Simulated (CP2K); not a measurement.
**GeS (germanium sulfide (GeS)) at Pade/SZV-MOLOPT-SR-GTH (core potential)**

Aim: the vertical electron affinity of GeS (germanium sulfide (GeS)) at Pade/SZV-MOLOPT-SR-GTH (core potential), from 2 runs. 

The calculation is run with CP2K 2026.2.

### 1 Starting point

GeS: 2 atoms, total charge 0, spin state singlet. SMILES: `[S+]#[Ge-]`. The bond length is the measured one.

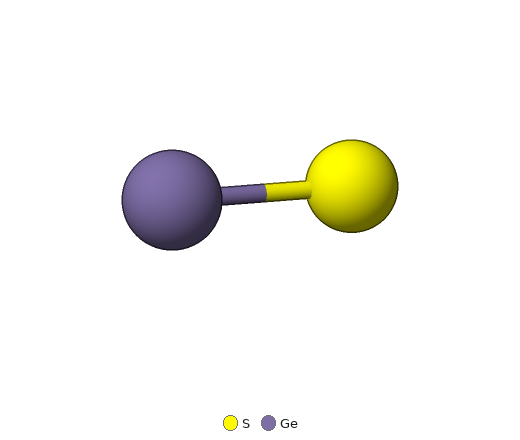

The structure, seen from a chosen angle (sulfur yellow, germanium purple).

### 2 A single-point energy at Pade/SZV-MOLOPT-SR-GTH (core potential)

Contents of job.inp:

```
&global
  project_name job
  run_type ENERGY
  print_level MEDIUM
&end global

&force_eval
  method QUICKSTEP
  &dft
    basis_set_file_name BASIS_MOLOPT
    potential_file_name GTH_POTENTIALS
    charge 0
    multiplicity 1
    &qs
      method GPW
      eps_default 1.0E-10
    &end qs
    &mgrid
      cutoff 400
      rel_cutoff 50
      ngrids 4
    &end mgrid
    &poisson
      periodic NONE
      poisson_solver WAVELET
    &end poisson
    &scf
      scf_guess ATOMIC
      eps_scf 1.0E-06
      max_scf 40
      &ot ON
        minimizer CG
        preconditioner FULL_SINGLE_INVERSE
      &end ot
      &outer_scf
        eps_scf 1.0E-06
        max_scf 10
      &end outer_scf
    &end scf
    &xc
      &xc_functional PADE
      &end xc_functional
    &end xc
    &print
      &moments
        periodic F
        reference COM
        max_moment 1
      &end moments
      &mo_cubes
        nlumo 3
        nhomo -1
        write_cube F
      &end mo_cubes
      &hirshfeld OFF
      &end hirshfeld
    &end print
  &end dft
  &subsys
    &cell
      abc [angstrom] 12 12 12
      periodic NONE
    &end cell
    &coord
      S      6.000000     6.000000     4.993957
      Ge     6.000000     6.000000     7.006043
    &end coord
    &kind S
      basis_set SZV-MOLOPT-SR-GTH-q6
      potential GTH-PADE-q6
    &end kind
    &kind Ge
      basis_set SZV-MOLOPT-SR-GTH-q4
      potential GTH-PADE-q4
    &end kind
  &end subsys
&end force_eval
```

Run with:

```sh
OMP_NUM_THREADS=1 cp2k.psmp -i job.inp > job.out 2>&1
```

Output (excerpt; [...] marks lines left out):

```text
CP2K| version string:                                       CP2K version 2026.2
[...]
 GLOBAL| Method name                                                        CP2K
[...]
 GLOBAL| Run type                                                         ENERGY
[...]
 DFT| Spin restricted Kohn-Sham (RKS) calculation                            RKS
 DFT| Multiplicity                                                             1
[...]
 DFT| Charge                                                                   0
[...]
 FUNCTIONAL| PADE:
 QS| Method:                                                                 GPW
[...]
 QS| Density cutoff [a.u.]:                                                200.0
[...]
 QS| Relative density cutoff [a.u.]:                                        25.0
[...]
                             - Atoms:                                          2
[...]
                             - Spherical basis functions:                      8
[...]
 Number of electrons:                                                         10
[...]
     1 OT CG       0.80E-01    4.4     0.32593202       -13.7246040122 -1.37E+01
[...]
    19 OT CG       0.73E-01    2.7     0.00000076       -13.9521658743 -2.49E-12
  *** SCF run converged in    19 steps ***
[...]
  Overlap energy of the core charge distribution:               0.00000017219380
  Self energy of the core charge distribution:                -32.53791778132563
  Core Hamiltonian energy:                                      8.47116945324685
  Hartree energy:                                              13.59701242653809
  Exchange-correlation energy:                                 -3.48243014490970
  Total energy:                                               -13.95216587425659
[...]
                     Mulliken Population Analysis
 #  Atom  Element  Kind  Atomic population                           Net charge
       1     S        1          5.971046                              0.028954
       2     Ge       2          4.028954                             -0.028954
 # Total charge                             10.000000                  0.000000
[...]
  Dipole moment [Debye]
    X= -0.3034897E-05 Y= -0.2446524E-05 Z= -0.4077375E+00  Total=      0.4077375
[...]
 HOMO - LUMO gap [eV] :    3.851305
 ENERGY| Total FORCE_EVAL ( QS ) energy [hartree]            -13.952165874256593
[...]
```

Wall time 99 s (1 thread of Intel Xeon at 2.70GHz, shared host); peak memory 1.1 GiB.

### 3 The doublet anion, same level

Contents of gas.inp:

```
&GLOBAL
  PROJECT_NAME gas
  RUN_TYPE ENERGY
  PRINT_LEVEL MEDIUM
&END GLOBAL

&FORCE_EVAL
  METHOD QUICKSTEP
  &DFT
    BASIS_SET_FILE_NAME BASIS_MOLOPT
    POTENTIAL_FILE_NAME GTH_POTENTIALS
    CHARGE -1
    MULTIPLICITY 2
    UKS T
    &QS
      METHOD GPW
      EPS_DEFAULT 1.0E-10
    &END QS
    &MGRID
      CUTOFF 400
      REL_CUTOFF 50
      NGRIDS 4
    &END MGRID
    &POISSON
      PERIODIC NONE
      POISSON_SOLVER WAVELET
    &END POISSON
    &SCF
      SCF_GUESS ATOMIC
      EPS_SCF 1.0E-06
      MAX_SCF 40
      &OT ON
        MINIMIZER DIIS
        PRECONDITIONER FULL_SINGLE_INVERSE
      &END OT
      &OUTER_SCF
        EPS_SCF 1.0E-06
        MAX_SCF 8
      &END OUTER_SCF
    &END SCF
    &XC
      &XC_FUNCTIONAL PADE
      &END XC_FUNCTIONAL
    &END XC
    &PRINT
      &MOMENTS
        PERIODIC F
        REFERENCE COM
        MAX_MOMENT 1
      &END MOMENTS
      &MO_CUBES
        NLUMO 3
        NHOMO -1
        WRITE_CUBE F
      &END MO_CUBES
      &HIRSHFELD OFF
      &END HIRSHFELD
    &END PRINT
  &END DFT
  &SUBSYS
    &CELL
      ABC [angstrom] 12 12 12
      PERIODIC NONE
    &END CELL
    &COORD
      UNIT bohr
      S      0.0000000     0.0000000     0.0000000
      Ge     0.0000000     0.0000000     3.8022915
    &END COORD
    &TOPOLOGY
      &CENTER_COORDINATES
      &END CENTER_COORDINATES
    &END TOPOLOGY
    &KIND S
      BASIS_SET SZV-MOLOPT-SR-GTH-q6
      POTENTIAL GTH-PADE-q6
    &END KIND
    &KIND Ge
      BASIS_SET SZV-MOLOPT-SR-GTH-q4
      POTENTIAL GTH-PADE-q4
    &END KIND
  &END SUBSYS
&END FORCE_EVAL
```

Run with:

```sh
OMP_NUM_THREADS=1 cp2k.psmp gas.inp > gas.out
```

Output (excerpt; [...] marks lines left out):

```text
CP2K| version string:                                       CP2K version 2026.2
[...]
 GLOBAL| Method name                                                        CP2K
[...]
 GLOBAL| Run type                                                         ENERGY
[...]
 DFT| Spin unrestricted (spin-polarized) Kohn-Sham calculation               UKS
 DFT| Multiplicity                                                             2
[...]
 DFT| Charge                                                                  -1
[...]
 FUNCTIONAL| PADE:
 QS| Method:                                                                 GPW
[...]
 QS| Density cutoff [a.u.]:                                                200.0
[...]
 QS| Relative density cutoff [a.u.]:                                        25.0
[...]
                             - Atoms:                                          2
[...]
                             - Spherical basis functions:                      8
[...]
 Number of electrons:                                                          6
[...]
     1 OT DIIS     0.80E-01    7.1     0.08896438       -13.5920577894 -1.36E+01
[...]
    24 OT DIIS     0.80E-01    4.2     0.00000093       -13.7855216361 -1.80E-11
  *** SCF run converged in    24 steps ***
[...]
  Overlap energy of the core charge distribution:               0.00000017219380
  Self energy of the core charge distribution:                -32.53791778132563
  Core Hamiltonian energy:                                      9.41153108922467
  Hartree energy:                                              13.25179839452934
  Exchange-correlation energy:                                 -3.91093351067606
  Total energy:                                               -13.78552163605388
[...]
                     Mulliken Population Analysis
 #  Atom  Element  Kind  Atomic population (alpha,beta) Net charge  Spin moment
       1     S        1         3.271551     3.052267    -0.323818     0.219284
       2     Ge       2         2.728449     1.947733    -0.676182     0.780716
 # Total charge and spin        6.000000     5.000000    -1.000000     1.000000
[...]
  Dipole moment [Debye]
    X=  0.6235259E-06 Y= -0.5564714E-05 Z= -0.1595784E+00  Total=      0.1595784
[...]
 HOMO - LUMO gap [eV] :    3.729422
 ENERGY| Total FORCE_EVAL ( QS ) energy [hartree]            -13.785521636053877
[...]
```

Wall time 1.8 min (1 thread of Intel Xeon at 2.70GHz, shared host); peak memory 1.3 GiB.

### 4 Summary of results

Level: Pade/SZV-MOLOPT-SR-GTH (core potential).

```
                                         quantity         value
                        singlet GeS: total energy  -13.95217 Eh
                       singlet GeS: dipole moment        0.41 D
                         singlet GeS: HOMO energy      -3.57 eV
                         singlet GeS: LUMO energy       0.28 eV
                       singlet GeS: HOMO–LUMO gap       3.85 eV
                      doublet anion: total energy  -13.78552 Eh
doublet anion: HOMO energy (highest over α and β)       8.85 eV
                              doublet anion: ⟨S²⟩         0.751
vertical electron affinity (to the doublet anion)     -4.535 eV
```

What this shows: The anion lies 4.53 eV (438 kJ/mol) above the neutral: the electron isn't bound at this level, and such a value depends on the basis. Without diffuse functions anions come out too high. In a minimal basis such a difference can be off by several eV, whatever the method. The HOMO (doublet anion) lies at positive energy, 8.85 eV; only total energies tell whether the electron is bound.
